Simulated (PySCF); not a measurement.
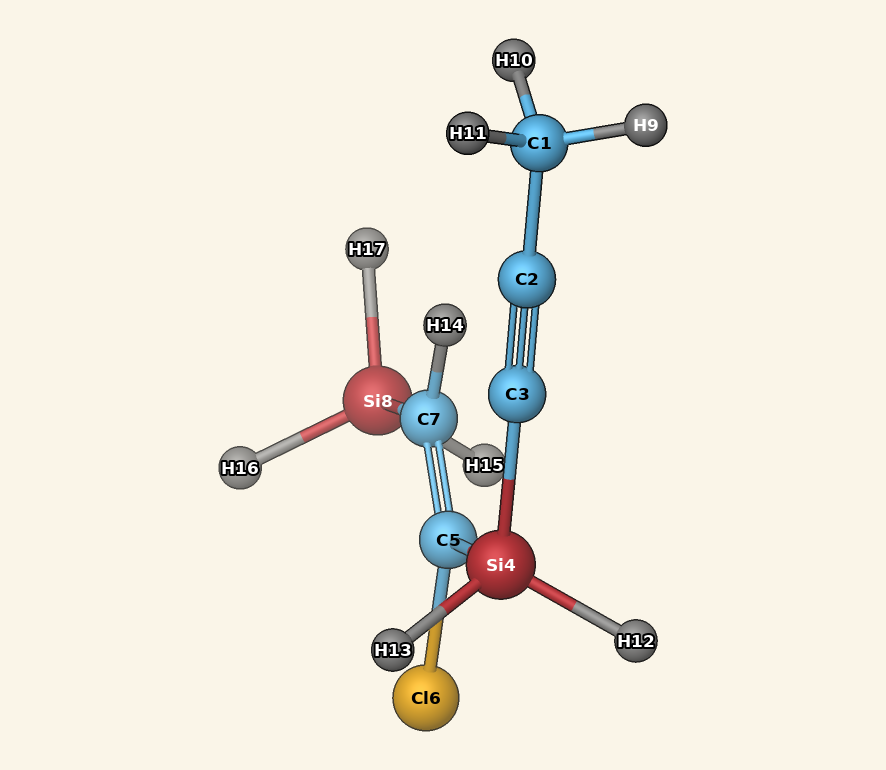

C5 lies behind Si4. The molecule seen a little off the Si4–C5 bond, Si4 in front. Depth is shown by fading: the farther an atom, the more it takes the colour of the background. The computed structure is the end point of a PBE0-D3(BJ)/def2-SVP optimisation. No frequency run is at hand to confirm it as a minimum.

What is the torsion angle C3–Si4–C5–Cl6? The sign is positive where the front bond must turn clockwise to cover the back bond.

−179°, antiperiplanar (anti).

Time and hardware: the PBE0-D3(BJ)/def2-SVP geometry optimisation behind this (17 atoms in its input) took 1.9 min on one thread of Arm Neoverse V2, with a peak memory of 0.69 GiB. The host was shared with other jobs, which can slow a run.
